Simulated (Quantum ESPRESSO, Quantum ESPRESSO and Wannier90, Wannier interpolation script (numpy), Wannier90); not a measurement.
## Berry curvature and Hall response of 1T CrFI monolayer

Wanted: a Wannier model of 1T CrFI monolayer with spin–orbit coupling, checked against the run, and its Hall response.

Program: Quantum ESPRESSO and Wannier90. Level of theory: PBE, plane waves, spinors with spin–orbit coupling; Wannier interpolation. Results are calculated unless marked as measured.

## Step 1: The structure

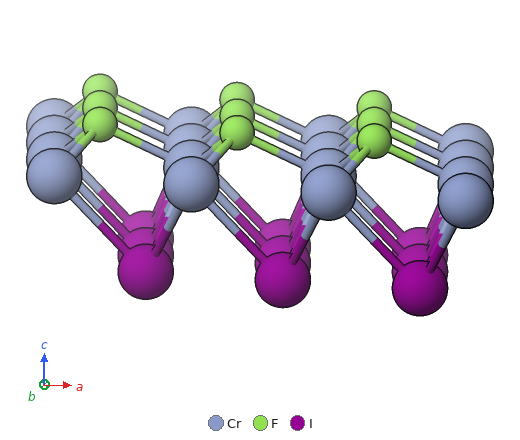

The starting structure, seen nearly edge on (chromium light blue, fluorine green, iodine purple). 3×3×1 cells are drawn. Some periodic images of atoms are drawn too.

The cell holds 3 atoms: 1 Cr, 1 F and 1 I. Cell: a = 3.252 Å, b = 3.252 Å, c = 15.870 Å, α = 90.0°, β = 90.0°, γ = 120.0°. own sheet built from covalent radii, 13 A of vacuum; start for a relaxation. Vacuum lies along c.

 

## Step 2: Coarse relaxation

The built sheet is only a guess, so atoms and in-plane cell are relaxed first, cheaply: no spin–orbit coupling and a coarse mesh. The height of the cell is held.

Contents of relax.in:

```
&control
  calculation = 'vc-relax', prefix = 'w', outdir = './tmp', pseudo_dir = './pseudo', forc_conv_thr = 2e-03, etot_conv_thr = 1e-5, nstep = 45
/
&system
  ibrav = 0, nat = 3, ntyp = 3
  ecutwfc = 85
  occupations = 'smearing', smearing = 'fd', degauss = 0.003675
  nspin = 2
  starting_magnetization(1) = 0.321
/
&electrons
  conv_thr = 1e-09, mixing_beta = 0.4, electron_maxstep = 100
/
&ions
/
&cell
  cell_dofree = '2Dxy', press_conv_thr = 2.0
/
CELL_PARAMETERS angstrom
 3.2516400000 0.0000000000 0.0000000000
 -1.6258200000 2.8160030000 0.0000000000
 0.0000000000 0.0000000000 15.8700000000
ATOMIC_SPECIES
 Cr 1.0 Cr.upf
 F 1.0 F.upf
 I 1.0 I.upf
ATOMIC_POSITIONS crystal
 Cr 0.0000000000 0.0000000000 0.5226822100
 F 0.3333333300 0.6666666700 0.5790418300
 I 0.6666666700 0.3333333300 0.3982759600
K_POINTS automatic
 6 6 1 0 0 0
```

Launch:

```bash
OMP_NUM_THREADS=1 mpirun -n 4 pw.x -nk 4 -in relax.in > relax.out
```

The program printed:

```text
[excerpt: banner, timings and solver notes left out]
Program PWSCF v.7.5 starts
     bravais-lattice index     =            0
     lattice parameter (alat)  =       6.1447  a.u.
     unit-cell volume          =     980.6389 (a.u.)^3
     number of atoms/cell      =            3
     number of atomic types    =            3
     number of electrons       =        28.00
     number of Kohn-Sham states=           18
[...]
Called by *egterg:
     Called by h_psi:
                                        0.00s GPU  (    2109 calls)
     General routines
     Parallel routines
=------------------------------------------------------------------------------=
   JOB DONE.
=------------------------------------------------------------------------------=
=------------------------------------------------------------------------------=
   JOB DONE.
=------------------------------------------------------------------------------=
[key lines of the parts left out:]
!    total energy              =    -253.25157123 Ry
total magnetization       =     4.00 Bohr mag/cell
the Fermi energy is     0.1380 ev
convergence has been achieved in  15 iterations
```

It took 4.7 min on 4 MPI ranks of Arm Neoverse V1, shared host; 19 min of CPU time.

Over 12 geometries the lattice constant goes from 3.252 to 3.601 Å and the thickness between the outer atoms from 2.87 to 2.66 Å; the total force ends at 0.021 eV/Å.

## Step 3: Relaxation

A finer mesh and a tighter force limit carry the relaxation on; a new start also renews the basis for the changed cell.

Contents of relax.in:

```
&control
  calculation = 'vc-relax', prefix = 'w', outdir = './tmp', pseudo_dir = './pseudo', forc_conv_thr = 4e-04, etot_conv_thr = 1e-5, nstep = 45
/
&system
  ibrav = 0, nat = 3, ntyp = 3
  ecutwfc = 85
  occupations = 'smearing', smearing = 'fd', degauss = 0.003675
  nspin = 2
  starting_magnetization(1) = 0.321
/
&electrons
  conv_thr = 1e-09, mixing_beta = 0.4, electron_maxstep = 100
/
&ions
/
&cell
  cell_dofree = '2Dxy', press_conv_thr = 0.5
/
CELL_PARAMETERS angstrom
 3.6010610383 0.0000000000 0.0000000000
 -1.8005305192 3.1186103398 0.0000000000
 0.0000000000 0.0000000000 15.8700000000
ATOMIC_SPECIES
 Cr 1.0 Cr.upf
 F 1.0 F.upf
 I 1.0 I.upf
ATOMIC_POSITIONS crystal
 Cr 0.0000000000 0.0000000000 0.5214061682
 F 0.3333333333 0.6666666667 0.5731307910
 I 0.6666666667 0.3333333333 0.4054630408
K_POINTS automatic
 7 7 1 0 0 0
```

The program printed:

```text
[excerpt: banner, timings and solver notes left out]
[banner, memory and clock lines left out]
     bravais-lattice index     =            0
     lattice parameter (alat)  =       6.8050  a.u.
     unit-cell volume          =    1202.7216 (a.u.)^3
     number of atoms/cell      =            3
     number of atomic types    =            3
     number of electrons       =        28.00
[...]
0.00000644   0.00000000  -0.00000000            0.95        0.00       -0.00
   0.00000000   0.00000644   0.00000000            0.00        0.95        0.00
   0.00000000  -0.00000000  -0.00000377            0.00       -0.00       -0.55
     XML data file, charge density, pseudopotentials, collected wavefunctions
                                        0.00s GPU  (    2031 calls)
                                        0.00s GPU  (    2031 calls)
[key lines of the parts left out:]
!    total energy              =    -253.25419957 Ry
total magnetization       =     4.00 Bohr mag/cell
the Fermi energy is    -0.1818 ev
convergence has been achieved in  14 iterations
```

The job ended after 5.1 min (4 MPI ranks).

Over 13 geometries the lattice constant goes from 3.601 to 3.701 Å and the thickness between the outer atoms from 2.66 to 2.57 Å; the total force ends at 0.0091 eV/Å.

## Step 4: The state with spin–orbit coupling

Anomalous and spin Hall currents need spin–orbit coupling here, so the states are spinors from the start. The run fixes the density and the energy scale for the windows of the Wannier step. With the coupling on, the direction of the moments lowers the symmetry and decides which components may be finite.

Starting order: parallel moments, majority spin along (0.00, 0.00, 1.00).

Contents of scf.in:

```
&control
  calculation = 'scf', prefix = 'w', outdir = './tmp', pseudo_dir = './pseudo'
/
&system
  ibrav = 0, nat = 3, ntyp = 3
  ecutwfc = 80
  occupations = 'smearing', smearing = 'fd', degauss = 0.003675
  nbnd = 39
  noncolin = .true., lspinorb = .true.
  starting_magnetization(1) = 0.321, angle1(1) = 0.0000, angle2(1) = 0.0000
/
&electrons
  conv_thr = 1e-09, mixing_beta = 0.7, mixing_mode = 'TF', electron_maxstep = 100
/
CELL_PARAMETERS angstrom
 3.70147903 0.00000000 0.00000000
 -1.85073951 3.20557487 0.00000000
 0.00000000 0.00000000 15.87000000
ATOMIC_SPECIES
 Cr 1.0 Cr.upf
 F 1.0 F.upf
 I 1.0 I.upf
ATOMIC_POSITIONS crystal
 Cr -0.00000000 -0.00000000 0.52128903
 F 0.33333333 0.66666667 0.57032208
 I 0.66666667 0.33333333 0.40838888
K_POINTS automatic
 7 7 1 0 0 0
```

Launch:

```bash
OMP_NUM_THREADS=1 mpirun -n 4 pw.x -nk 4 -in scf.in > scf.out
```

The program printed:

```text
[excerpt: banner, timings and solver notes left out]
[banner, memory and clock lines left out]
     bravais-lattice index     =            0
     lattice parameter (alat)  =       6.9948  a.u.
     unit-cell volume          =    1270.7343 (a.u.)^3
     number of atoms/cell      =            3
     number of atomic types    =            3
     number of electrons       =        28.00
     number of Kohn-Sham states=           39
     kinetic-energy cutoff     =      80.0000  Ry
     charge density cutoff     =     320.0000  Ry
     scf convergence threshold =      1.0E-09
     mixing beta               =       0.7000
     number of iterations used =            8  TF        mixing
     Exchange-correlation= PBE
                           (   1   4   3   4   0   0   0)
     Noncollinear calculation with spin-orbit
     celldm(1)=   6.994782  celldm(2)=   0.000000  celldm(3)=   0.000000
     celldm(4)=   0.000000  celldm(5)=   0.000000  celldm(6)=   0.000000
     crystal axes: (cart. coord. in units of alat)
               a(1) = (   1.000000   0.000000   0.000000 )
               a(2) = (  -0.500000   0.866025   0.000000 )
               a(3) = (   0.000000   0.000000   4.287475 )
     reciprocal axes: (cart. coord. in units 2 pi/alat)
               b(1) = (  1.000000  0.577350 -0.000000 )
               b(2) = (  0.000000  1.154701  0.000000 )
               b(3) = (  0.000000 -0.000000  0.233237 )
     PseudoPot. # 1 for Cr read from file:
     ./pseudo/Cr.upf
     Pseudo is Norm-conserving + core correction, Zval = 14.0
     Generated using ONCVPSP code by D. R. Hamann
     PseudoPot. # 2 for F  read from file:
     ./pseudo/F.upf
     Pseudo is Norm-conserving + core correction, Zval =  7.0
     Generated using ONCVPSP code by D. R. Hamann
     PseudoPot. # 3 for I  read from file:
     ./pseudo/I.upf
     Pseudo is Norm-conserving + core correction, Zval =  7.0
     Generated using ONCVPSP code by D. R. Hamann
     atomic species   valence    mass     pseudopotential
     Cr               14.00     1.00000     Cr( 1.00)
     F                 7.00     1.00000     F ( 1.00)
     I                 7.00     1.00000     I ( 1.00)
      6 Sym. Ops. (no inversion) found
   Cartesian axes
     site n.     atom                  positions (alat units)
         1        Cr     tau(   1) = (   0.0000000   0.0000000   2.2350139  )
[... cut ...]
    -1.6469  -1.3788  -1.2485  -0.4956   0.0790   1.8481   2.3031   2.5571
     2.7214   2.9408   3.3189   4.1067   5.1929   5.5386   5.7064
          k = 0.2857 0.4949 0.0000 ( 15380 PWs)   bands (ev):
   -73.0433 -69.0330 -44.8911 -44.5709 -44.1629 -40.7282 -40.3757 -40.1050
   -23.9974 -23.9414 -13.3950 -13.3338  -6.5007  -6.2973  -6.2809  -6.1147
    -6.0558  -5.7146  -5.0985  -4.9341  -4.4524  -4.0681  -3.7878  -3.4742
    -1.6467  -1.3574  -1.1926  -0.7658   0.1754   1.9946   2.2547   2.4285
     2.6999   3.0344   3.8089   4.6766   5.3735   5.4842   5.9069
          k =-0.1429 0.2474 0.0000 ( 15320 PWs)   bands (ev):
   -73.0438 -69.0336 -44.8873 -44.5721 -44.1562 -40.7194 -40.3775 -40.0998
   -24.0330 -23.9739 -14.0498 -14.0080  -6.4815  -6.2121  -6.1172  -5.8920
    -5.8636  -5.6502  -4.4702  -4.0902  -3.8311  -3.4826  -2.9190  -2.4288
    -1.6527  -1.3135  -1.2594  -0.3953  -0.0635   1.9233   2.2633   2.3300
     2.4324   2.5070   2.6936   3.3343   4.2498   4.4944   4.8372
          k =-0.1429 0.4124 0.0000 ( 15375 PWs)   bands (ev):
   -73.0435 -69.0332 -44.8907 -44.5713 -44.1594 -40.7233 -40.3763 -40.1053
   -24.0109 -23.9517 -13.6499 -13.5959  -6.5808  -6.3316  -6.1409  -5.9360
    -5.9060  -5.7586  -5.1390  -4.7920  -3.9246  -3.6890  -3.3388  -3.0793
    -1.6734  -1.3493  -1.1989  -0.4296  -0.1481   1.8840   2.3138   2.4428
     2.5782   2.7718   3.4566   4.3712   4.4641   4.9739   5.4562
          k =-0.1429 0.5774 0.0000 ( 15372 PWs)   bands (ev):
   -73.0433 -69.0331 -44.8922 -44.5710 -44.1608 -40.7250 -40.3758 -40.1077
   -24.0011 -23.9419 -13.4435 -13.3814  -6.7371  -6.4674  -6.1947  -6.0249
    -5.9897  -5.8791  -5.2041  -4.9345  -4.0150  -3.8207  -3.4517  -3.2651
    -1.6664  -1.4052  -1.1827  -0.4629   0.0668   1.8530   2.2991   2.5773
     2.6807   2.9434   3.2885   4.1215   5.1822   5.5505   5.7112
          k =-0.2857 0.4949 0.0000 ( 15380 PWs)   bands (ev):
   -73.0433 -69.0330 -44.8928 -44.5709 -44.1609 -40.7249 -40.3757 -40.1088
   -23.9991 -23.9393 -13.3966 -13.3321  -6.5225  -6.3014  -6.2743  -6.0915
    -5.9307  -5.8547  -5.2403  -4.7911  -4.2957  -4.2275  -3.7713  -3.4896
    -1.6714  -1.3877  -1.1203  -0.7287   0.1659   2.0170   2.2496   2.4451
     2.6420   3.0358   3.7755   4.6906   5.3560   5.4861   5.9185
     the Fermi energy is    -0.1696 ev
!    total energy              =    -253.24813740 Ry
     estimated scf accuracy    <          4.3E-10 Ry
     smearing contrib. (-TS)   =      -0.00140332 Ry
     internal energy E=F+TS    =    -253.24673408 Ry
     The total energy is F=E-TS. E is the sum of the following terms:
     one-electron contribution =    -822.53278809 Ry
     hartree contribution      =     414.52114075 Ry
     xc contribution           =     -45.65283320 Ry
     ewald contribution        =     200.41774646 Ry
     total magnetization       =    -0.00     0.00     4.00 Bohr mag/cell
     absolute magnetization    =     4.22 Bohr mag/cell
     convergence has been achieved in  31 iterations
     XML data file, charge density, pseudopotentials, collected wavefunctions
                                        0.00s GPU  (     664 calls)
                                        0.00s GPU  (     664 calls)
```

It took 3.7 min on 4 MPI ranks; 15 min of CPU time.

Numbers from this step:

| Quantity | Value |
| --- | --- |
| Fermi energy | -0.1696 eV |
| magnetization | 0, 0, 4 μB |
| absolute magnetization | 4.22 μB |

Spin moment in the sphere by atom:

```tsv
atom	x (μB)	y (μB)	z (μB)	size
Cr1	0.00	0.00	3.40	3.40
F2	0.00	0.00	0.03	0.03
I3	0.00	0.00	-0.09	0.09
```

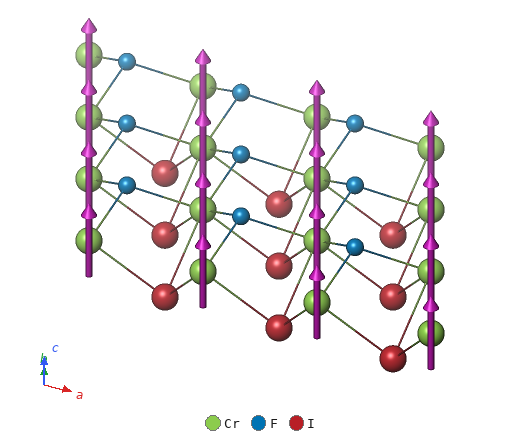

Spin moment in the sphere as arrows, the longest 3.40 μB. 3×3×1 cells are drawn. Some periodic images of atoms are drawn too.

The run ends ferromagnetic, in the typed pattern.

## Step 5: States along a path

A path that lies mostly off the mesh serves as the test of the interpolation.

Contents of bands.in:

```
&control
  calculation = 'bands', prefix = 'w', outdir = './tmp', pseudo_dir = './pseudo', verbosity = 'low'
/
&system
  ibrav = 0, nat = 3, ntyp = 3
  ecutwfc = 80
  occupations = 'smearing', smearing = 'fd', degauss = 0.003675
  nbnd = 39
  noncolin = .true., lspinorb = .true.
  starting_magnetization(1) = 0.321, angle1(1) = 0.0000, angle2(1) = 0.0000
/
&electrons
  conv_thr = 1e-09, mixing_beta = 0.7, mixing_mode = 'TF', electron_maxstep = 100, diago_full_acc = .true.
/
CELL_PARAMETERS angstrom
 3.70147903 0.00000000 0.00000000
 -1.85073951 3.20557487 0.00000000
 0.00000000 0.00000000 15.87000000
ATOMIC_SPECIES
 Cr 1.0 Cr.upf
 F 1.0 F.upf
 I 1.0 I.upf
ATOMIC_POSITIONS crystal
 Cr -0.00000000 -0.00000000 0.52128903
 F 0.33333333 0.66666667 0.57032208
 I 0.66666667 0.33333333 0.40838888
K_POINTS crystal_b
4
 0.00000000 0.00000000 0.00000000 10
 0.50000000 -0.00000000 0.00000000 10
 0.33333333 0.33333333 0.00000000 10
 0.00000000 0.00000000 0.00000000 10
```

Launch:

```bash
OMP_NUM_THREADS=1 mpirun -n 4 pw.x -nk 4 -in bands.in > bands.out
```

The program printed:

```text
[excerpt: banner, timings and solver notes left out]
[banner, memory and clock lines left out]
     bravais-lattice index     =            0
     lattice parameter (alat)  =       6.9948  a.u.
     unit-cell volume          =    1270.7343 (a.u.)^3
     number of atoms/cell      =            3
     number of atomic types    =            3
     number of electrons       =        28.00
     number of Kohn-Sham states=           39
     kinetic-energy cutoff     =      80.0000  Ry
     charge density cutoff     =     320.0000  Ry
     Exchange-correlation= PBE
[...]
2.1015   2.1900   2.8360   2.9317   3.5063   3.6618   4.0228
          k = 0.0000 0.0000 0.0000 ( 15253 PWs)   bands (ev):
   -73.0444 -69.0343 -44.8832 -44.5733 -44.1522 -40.7143 -40.3793 -40.0933
   -24.0625 -24.0033 -14.4790 -14.4463  -6.2065  -6.1847  -6.1432  -5.9187
    -5.9000  -5.8636  -4.2956  -4.1807  -2.3363  -2.0004  -1.9211  -1.6609
    -1.6498  -1.5290  -1.2762   0.2002   0.5680   1.2870   1.8227   2.0489
     2.0626   2.1019   2.8898   2.9710   3.4500   3.5784   3.9710
     XML data file, pseudopotentials, collected wavefunctions
                                        0.00s GPU  (     461 calls)
                                        0.00s GPU  (     461 calls)
```

Wall time 2.4 min (4 MPI ranks).

## Step 6: States on the Wannier mesh

This interface needs every point of a uniform mesh, without symmetry, and many empty states for the outer window.

Contents of nscf.in:

```
&control
  calculation = 'nscf', prefix = 'w', outdir = './tmp', pseudo_dir = './pseudo', verbosity = 'low'
/
&system
  ibrav = 0, nat = 3, ntyp = 3
  ecutwfc = 80
  occupations = 'smearing', smearing = 'fd', degauss = 0.003675
  nbnd = 102
  noncolin = .true., lspinorb = .true.
  starting_magnetization(1) = 0.321, angle1(1) = 0.0000, angle2(1) = 0.0000
  nosym = .true., noinv = .true.
/
&electrons
  conv_thr = 1e-09, mixing_beta = 0.7, mixing_mode = 'TF', electron_maxstep = 100, diago_full_acc = .true.
/
CELL_PARAMETERS angstrom
 3.70147903 0.00000000 0.00000000
 -1.85073951 3.20557487 0.00000000
 0.00000000 0.00000000 15.87000000
ATOMIC_SPECIES
 Cr 1.0 Cr.upf
 F 1.0 F.upf
 I 1.0 I.upf
ATOMIC_POSITIONS crystal
 Cr -0.00000000 -0.00000000 0.52128903
 F 0.33333333 0.66666667 0.57032208
 I 0.66666667 0.33333333 0.40838888
K_POINTS crystal
16
 0.0000000000 0.0000000000 0.0000000000 0.06250000
 0.0000000000 0.2500000000 0.0000000000 0.06250000
 0.0000000000 0.5000000000 0.0000000000 0.06250000
 ... (the rest of the uniform mesh)
```

Launch:

```bash
OMP_NUM_THREADS=1 mpirun -n 4 pw.x -nk 4 -in nscf.in > nscf.out
```

The program printed:

```text
[excerpt: banner, timings and solver notes left out]
[banner, memory and clock lines left out]
     bravais-lattice index     =            0
     lattice parameter (alat)  =       6.9948  a.u.
     unit-cell volume          =    1270.7343 (a.u.)^3
     number of atoms/cell      =            3
     number of atomic types    =            3
     number of electrons       =        28.00
     number of Kohn-Sham states=          102
     kinetic-energy cutoff     =      80.0000  Ry
     charge density cutoff     =     320.0000  Ry
[...]
11.5966  11.7574  12.1301  12.2575  12.3360  12.6169  12.7467  13.0214
    13.0553  13.2952  13.5078  13.7832  14.8754  15.2079  15.3163  15.4721
    15.5214  15.7867  16.0767  16.1153  16.3820  16.3946  16.5644  16.7693
    16.8453  17.1909  17.3170  17.4549  17.6464  17.9281  17.9961  18.2319
    19.1461  19.3670  19.6960  20.0379  20.3565  20.5431
     the Fermi energy is    -0.0780 ev
     (compare with:    -0.1696 eV, computed in scf)
     XML data file, pseudopotentials, collected wavefunctions
                                        0.00s GPU  (     297 calls)
                                        0.00s GPU  (     297 calls)
```

It took 5.5 min on 4 MPI ranks; 22 min of CPU time.

## Step 7: The interface to Wannier90

Overlaps between neighbouring points give spreads and the position operator; the spin matrices serve the spin current.

Contents of pw2wan.in:

```
&inputpp
  outdir = './tmp', prefix = 'w', seedname = 'w'
  write_mmn = .true., write_amn = .true., write_spn = .true., spn_formatted = .true.
/
```

Launch:

```bash
OMP_NUM_THREADS=1 mpirun -n 4 pw2wannier90.x -in pw2wan.in > pw2wannier90.out
```

The program printed:

```text
[excerpt: banner, timings and solver notes left out]
[banner, memory and clock lines left out]
     Reading nscf_save data
     ./tmp/w.save/
     IMPORTANT: XC functional enforced from input :
     Exchange-correlation= PBE
                           (   1   4   3   4   0   0   0)
     Any further DFT definition will be discarded
     Please, verify this is what you really want
     Reading collected, re-writing distributed wavefunctions
      Spin CASE ( non-collinear )
  Wannier mode is: standalone
  -----------------
  *** Reading nnkp
  -----------------
[...]
0.000000    0.000000    2.235018  2  1  1    1.000000
[... cut ...]
  *** Compute  A projections
  Number of local k points =       16
  AMN calculated
  ---------------
  *** Compute  M
  ---------------
  Number of local k points =       16
  MMN calculated
  ------------------
  *** Compute  Spin
  ------------------
  Number of local k points =       16
  SPIN calculated
  *** Orbital terms are not computed
  *** SHC terms are not computed
  ----------------
  *** Write bands
  ----------------
  *** Plot info is not printed
  *** Parity info is not printed
  ------------
  *** Stop pp
  ------------
     Internal routines:
     Internal routines:
```

Run time: 43 s. Hardware: 4 MPI ranks.

(Continued in part 2 of 3.)

[Logs and program files are shortened in this print: banners, set-up blocks, solver, clock and traceback lines can be left out without a mark of their own.]

[Logs are printed without paths, hosts, clocks, repeated set-up lines and the standing remarks that a program may print on its own settings, such as how far it seeks lower states.]

[Hosts, paths, dates, database ids (printed as entryN), source tags and the programs' standing remarks are cut or masked in the printed files.]

[Where a cell is said to come from a database of computed structures, the database is the Materials Project.]

[Lattice constants of own cells that a recipe calls measured were typed without a cited source.]
